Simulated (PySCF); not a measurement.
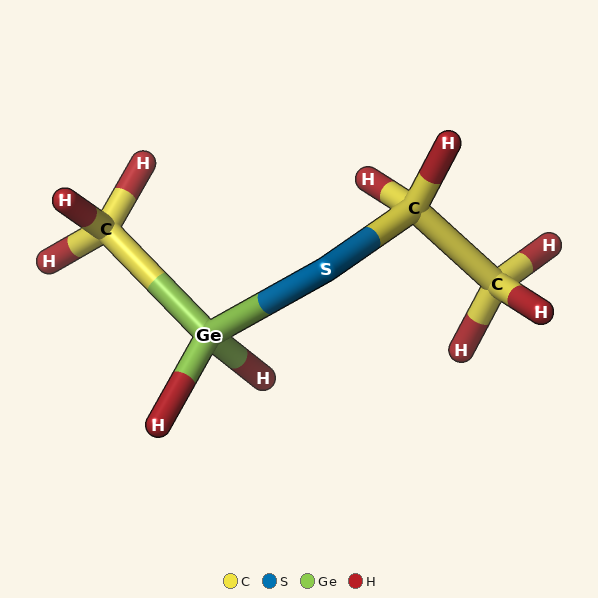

The geometry was computed by an optimisation with GFN2-xTB. No frequency run is at hand to confirm it as a minimum. Level of theory: CAM-B3LYP/def2-SVPD, gas phase (PySCF 2.14.0). Excitations: vertical, linear response.

What does the calculation give?

The species is C3H10GeS (`CC[S][GeH2][CH3]`).
- dipole moment: 1.82 D
- HOMO energy (Kohn–Sham orbital): −7.92 eV
- LUMO energy (Kohn–Sham orbital): 1.02 eV
- HOMO–LUMO gap: 8.94 eV
- mean static polarisability: 90.1 bohr³
- lowest vertical singlet excitation: 5.47 eV
- its oscillator strength: 0.010
- brightest of the 8 lowest singlets: 7.56 eV
- its oscillator strength: 0.19

The geometry is semi-empirical. Around Ge such bond lengths and angles can be off by a tenth of an ångström or more and by several degrees, and values that hang on the shape move with them.

The TDDFT CAM-B3LYP/def2-SVPD run behind this (15 atoms in its input) took 41 s on one thread of Arm Neoverse V2, with a peak memory of 0.94 GiB. The host was shared with other jobs, which can slow a run.
